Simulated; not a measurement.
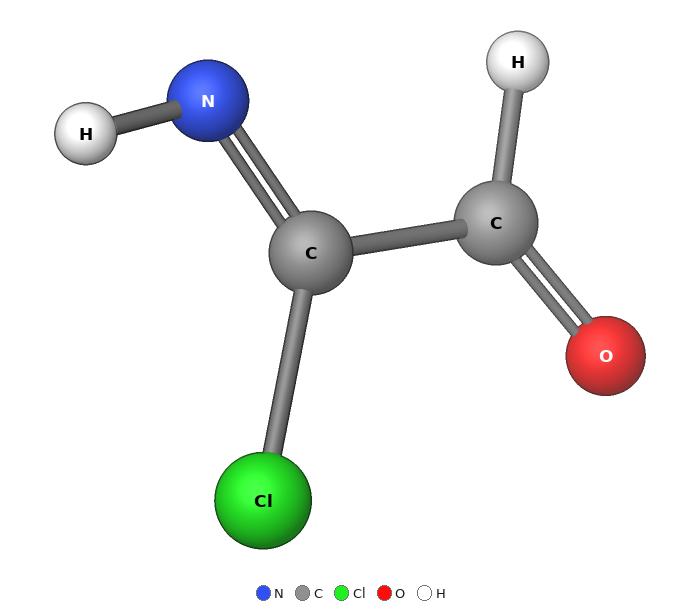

The picture shows the input geometry.

Input:

```yaml
crystal:
  periodic: [false, false, false]
  atoms:
    - {symbol: N, position_ang: [-0.829271, 0.990237, 0.522741]}
    - {symbol: C, position_ang: [-0.020105, 0.045280, 0.377976]}
    - {symbol: Cl, position_ang: [0.788534, -0.819850, 1.644436]}
    - {symbol: C, position_ang: [0.303620, -0.408128, -1.022194]}
    - {symbol: O, position_ang: [1.056667, -1.294991, -1.285910]}
    - {symbol: H, position_ang: [-0.994711, 1.236430, 1.496841]}
    - {symbol: H, position_ang: [-0.243533, 0.183022, -1.779489]}
basis:
  gaussian: {orbitals: def2-SVP}
hamiltonian: {xc: {name: PBE}}
md: {timestep: 1 fs, n_steps: 50, ensemble: nve, temperature: 1500, initial_velocities: maxwell_boltzmann, seed: 101}
```

It was started with:

```sh
dft run in.yaml --threads 2 --pin off --events-out ev --progress --plain --max-ram 4352MiB
```

What the program printed (its end):

```
mean field -18145.08024223 eV, -666.8193997247 hartree, gradient 2.1e-5 eV, S^2 0.000000; 1 other end points of the search recorded, 0 dependent functions left out
the calculation of the forces begins
reference -18145.08026710 eV, -666.8194006390 hartree; 23, 23 occupied and 61, 61 virtual orbitals, 942 factors
md step    50: t =    50.00 fs  T =   632.2 K  F+E_penalty+E_count = -18145.08024223 eV  E_kin = 0.408598 eV  conserved = -18144.67164409 eV  (31 SCF iters)
Total energy: -18145.08026710 eV, -666.8194006390 hartree
Atom 0 at    -0.793389     0.962236     0.533901 Å, force     0.973094    -0.962041    -0.097502 eV/Å
Atom 1 at     0.033742    -0.006509     0.345947 Å, force    -0.944385     0.713839    -0.232461 eV/Å
Atom 2 at     0.771059    -0.787655     1.884838 Å, force    -0.037101     0.015681    -1.649348 eV/Å
Atom 3 at     0.276160    -0.438103    -1.239947 Å, force     1.536518    -1.084767     3.120019 eV/Å
Atom 4 at     1.039015    -1.272622    -1.636676 Å, force     0.179933    -0.305832     0.244780 eV/Å
Atom 5 at    -0.858998     1.146151     1.560704 Å, force    -0.174558     0.104674    -0.450322 eV/Å
Atom 6 at    -0.297519     0.149377    -1.909360 Å, force    -1.533501     1.518446    -0.935166 eV/Å
Dipole moment:    -0.206475     0.230671     0.069481 e Å
```

The calculation finished and met its thresholds.

The run behind this (7 atoms in its input) took 58 s (wall time) on 2 threads of Arm Neoverse V1. The host was shared, and the program was a development build.
